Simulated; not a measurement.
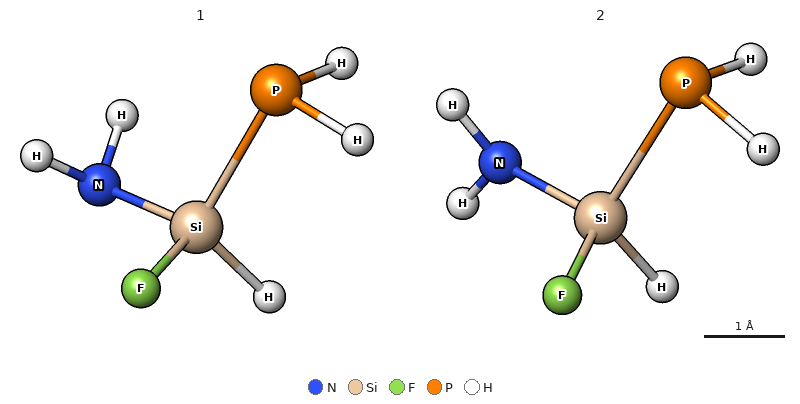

Two geometries of SiPNH5F, drawn at one scale. One is the start of a relaxation, the other its converged end. The picture is a ball-and-stick view, seen at a tilt.

These are results of RKS r2SCAN/def2-mTZVP, not measurements. (no spin polarisation; force threshold 0.015 eV/Å; at most 40 steps)

Which of the two is the end point?

Answer. Structure 2 is the relaxed one. The run was meant to prepare an end point of a later path (torsion) calculation, from a guessed geometry; whether the relaxed structure still is that end point isn't judged here. The atom that moves furthest after the best rigid fit is an H atom (1.35 Å). Largest moves by element: H 1.35 Å, F 0.28 Å, P 0.28 Å, N 0.28 Å, Si 0.13 Å. Among the contacts that change: P–Si 2.126 → 2.247 Å, N–Si 1.631 → 1.704 Å, H–N 1.065 → 1.011 Å, H–P 1.465 → 1.425 Å. Bond angles that change, for instance: Si–N–H 110.0° → 121.8°, Si–N–H 111.2° → 121.7°, N–Si–F 105.6° → 115.0°. After 14 accepted moves (17 points after the start) the energy has fallen by 76.0 kJ/mol. Largest force component: 3.6 eV/Å at the start, 0.0062 eV/Å at the end. The line search rejected the trial steps at points 5, 10, 16 of the run, counted from 0.

Time and hardware: the r2SCAN/def2-mTZVP relaxation behind this (9 atoms in its input) took 27 s of wall time on 2 threads of AMD EPYC 9R45 (Zen 5), with a peak memory of 0.19 GiB. The command was `dft run input.yaml --threads 2 --pin off --max-ram 3072MiB --backend cpu --events-out ev --progress --plain --runs-dir out`. The host was shared, so the time is rough. The program was a development build.
